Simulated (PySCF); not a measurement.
```xyz
14

O     2.8848    0.1199   -1.1912
C     2.2214   -0.6255   -0.5111
C     0.8353   -0.2446   -0.1685
C     0.4398    1.1204   -0.3392
C    -0.8373    1.5034   -0.0231
C    -1.7363    0.5079    0.4200
F    -2.9375    0.8501    0.7332
C    -1.3775   -0.8643    0.5528
C    -0.0954   -1.2365    0.2344
H     2.5932   -1.6282   -0.2066
H     1.1821    1.8427   -0.6876
H    -1.1793    2.5384   -0.0931
H    -2.1260   -1.5728    0.9158
H     0.2171   -2.2800    0.3236
```

Geometry: PBE0-D3(BJ)/def2-SVP.

Level of theory: DFT single point, gas phase, functional wB97X in PySCF 2.14.0, density-fitted response routines.

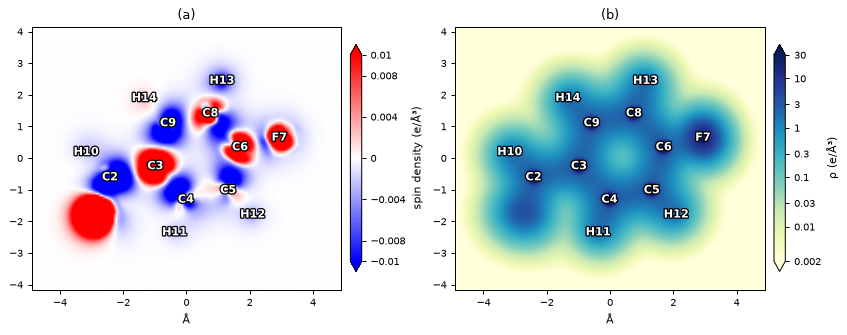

C$_{7}$H$_{5}$FO (SMILES O=C[C]1C=CC(=[F+])C=C1) (charge +1, doublet). (a) spin density; (b) total electron density on the plane of atoms C3, C4 and H11.

Question: What do the fields say about this system?

Answer: The plane passes through C, F and H nuclei. C–F (1.29 Å): ρ at the midpoint is about 2.7 e/Å³. C–C (1.37 Å): ρ at the midpoint is about 2.2 e/Å³. C–H (1.09 Å): the density is about 2.1 e/Å³ at the midpoint. C–C (1.41 Å): ρ at the midpoint is about 2.1 e/Å³. C–C (1.48 Å): ρ at the midpoint is about 1.9 e/Å³. The unpaired spin (1 electron) lies mostly on C3 (about 0.3), C6 (about 0.2), O1 (about 0.2), C8 (about 0.1) and F7 (about 0.1), in electrons by Hirshfeld's partition.

Timing: the PySCF run behind this (14 atoms in its input) took 83 s on one thread of Intel Xeon Platinum 8488C, with a peak memory of 1.8 GiB. The host was shared, so the time is rough.
